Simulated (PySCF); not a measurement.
# SeF (SMILES F[Se]) at 5 levels

Wanted: a comparison of 5 runs (U-r2SCAN/aug-cc-pVTZ, U-revPBE/aug-cc-pVTZ, U-wB97M-V/aug-cc-pVTZ, UB3LYP/aug-cc-pVTZ, UM06-2X/aug-cc-pVTZ) of SeF. 

Program for the calculation: PySCF 2.14.0.

8 further runs of the same task are left out: 1 that didn't finish, 7 set aside as unsound or not needed. Runs told in other sessions of the task aren't counted.

## Step 1: The structure to begin with

SeF has 2 atoms, charge 0, and is taken as a doublet. SMILES: `F[Se]`. Geometry: a GFN2-xTB relaxation, a rough one for these elements and not checked as a minimum.

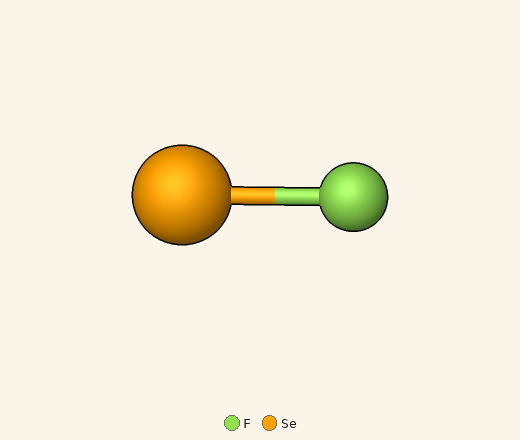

The structure, seen from a chosen angle (fluorine green, selenium orange).

## Step 2: A single-point energy at U-r2SCAN/aug-cc-pVTZ (run 1)

File job.py:

```python
from pyscf import gto, dft

system = gto.M(
    atom='''
F      0.000000     0.000000     0.000000
Se     0.000000     0.000000     3.415888
''',
    unit='bohr',
    max_memory=1860,
    verbose=3,
    basis='aug-cc-pvtz',
    spin=1,
)

mf = dft.UKS(system)
mf.xc = 'r2scan'
mf.conv_tol = 1e-10
mf.grids.level = 5
mf.kernel()
if not mf.converged:
    mf = mf.newton().run(mf.mo_coeff, mf.mo_occ)

e_tot = mf.e_tot
print('Final energy', e_tot)
```

Run with:

```
$ OMP_NUM_THREADS=1 python job.py
```

The log of the run:

```text
converged SCF energy = -2501.37231732862  <S^2> = 0.75524616  2S+1 = 2.0052393
Final energy -2501.3723173286226
```

Wall time 37 s (1 thread of Arm Neoverse V2, shared host); peak memory 0.58 GiB.

## Step 3: The energy at U-revPBE/aug-cc-pVTZ (run 2)

File run.py:

```python
from pyscf import gto, dft

mol = gto.Mole()
mol.atom = '''
F      0.000000     0.000000     0.000000
Se     0.000000     0.000000     3.415888
'''
mol.basis = 'aug-cc-pvtz'
mol.spin = 1
mol.max_memory = 1860
mol.verbose = 3
mol.unit = 'bohr'
mol.build()

mf = dft.UKS(mol)
mf.xc = 'revpbe'
mf.conv_tol = 1e-10
mf.grids.level = 5
mf.kernel()
if not mf.converged:
    mf = mf.newton().run(mf.mo_coeff, mf.mo_occ)

etot = mf.e_tot
print('E(%s) = %.9f' % ('REVPBE', etot))
```

Run with:

```
$ OMP_NUM_THREADS=1 python run.py
```

The log of the run:

```text
WARN: HOMO -0.230449599941239 >= LUMO -0.230449599941246

WARN: HOMO -0.174519908939042 >= LUMO -0.173607902621227

converged SCF energy = -2501.20021555293  <S^2> = 0.75295314  2S+1 = 2.002951
E(REVPBE) = -2501.200215553
```

It took 25 s on 1 thread of Arm Neoverse V2, shared host; peak memory 0.53 GiB.

Runs 3 to 4 aren't shown in full; the table further down has their settings and results.

## Step 4: The energy at UM06-2X/aug-cc-pVTZ (run 5)

File run.py:

```python
from pyscf import gto, dft

mol = gto.Mole()
mol.atom = '''
F        0.000000       0.000000       0.000000
Se       0.000000       0.000000       1.807610
'''
mol.max_memory = 1860
mol.basis = 'aug-cc-pvtz'
mol.spin = 1
mol.verbose = 4
mol.build()

mf = dft.UKS(mol, xc='m06-2x')
mf.conv_tol = 1e-10
mf.grids.level = 5
mf.kernel()
if not mf.converged:
    mf = mf.newton().run(mf.mo_coeff, mf.mo_occ)

energy = mf.e_tot
print('E(%s) = %.9f' % ('M06-2X', energy))
```

Run with:

```
$ OMP_NUM_THREADS=1 python run.py
```

The log of the run:

```text
PySCF version 2.14.0

[INPUT] num. atoms = 2
[INPUT] num. electrons = 43
[INPUT] charge = 0
[INPUT] spin (= nelec alpha-beta = 2S) = 1
[INPUT] symmetry False subgroup None
[INPUT] Mole.unit = angstrom
[INPUT] Symbol           X                Y                Z      unit          X                Y                Z       unit  Magmom
[INPUT]  1 F      0.000000000000   0.000000000000   0.000000000000 AA    0.000000000000   0.000000000000   0.000000000000 Bohr   0.0
[INPUT]  2 Se     0.000000000000   0.000000000000   1.807610000000 AA    0.000000000000   0.000000000000   3.415887840025 Bohr   0.0

nuclear repulsion = 89.5813956226841
number of shells = 27
number of NR pGTOs = 185
number of NR cGTOs = 105
basis = aug-cc-pvtz
ecp = {}

[... 34 lines left out ...]
WARN: beta  nocc = 21  HOMO -0.255767577256422 >= LUMO -0.255767577256407
[... 1 line left out ...]
WARN: HOMO -0.25576757725641 >= LUMO -0.255767577256407
[... 54 lines left out ...]
converged SCF energy = -2501.41977897049  <S^2> = 0.75550255  2S+1 = 2.005495
E(M06-2X) = -2501.419778970
```

Run time: 39 s. Hardware: 1 thread of Arm Neoverse V2, shared host; peak memory 0.58 GiB.

## Step 5: The series

```
run                  level  nlc grid   energy (Eh)  dipole moment (D)  HOMO energy (eV)  LUMO energy (eV)  wall time
  1   U-r2SCAN/aug-cc-pVTZ         –  -2501.372317               1.54             -6.19             -5.37       37 s
  2   U-revPBE/aug-cc-pVTZ         –  -2501.200216               1.45             -5.87             -5.57       25 s
  3  U-wB97M-V/aug-cc-pVTZ         1  -2501.271184               1.80             -9.45             -2.56       83 s
  4     UB3LYP/aug-cc-pVTZ         –  -2501.464952               1.71             -7.00             -5.08       17 s
  5    UM06-2X/aug-cc-pVTZ         –  -2501.419779               1.90             -8.45             -3.55       39 s
```

## Step 6: Outcome

| quantity | value |
| --- | --- |
| run 5: total energy | -2501.41978 Eh |
| run 5: dipole moment | 1.90 D |
| run 5: HOMO energy (highest over α and β) | -8.45 eV |
| run 5: LUMO energy (lowest over α and β) | -3.55 eV |
| run 5: ⟨S²⟩ | 0.756 |

**Reading.** The dipole moment (its size) runs from 1.45 D (U-revPBE/aug-cc-pVTZ) to 1.90 D (UM06-2X/aug-cc-pVTZ). Totals of different functionals can't be ranked against each other. All runs together took 3.3 min, the longest 83 s.
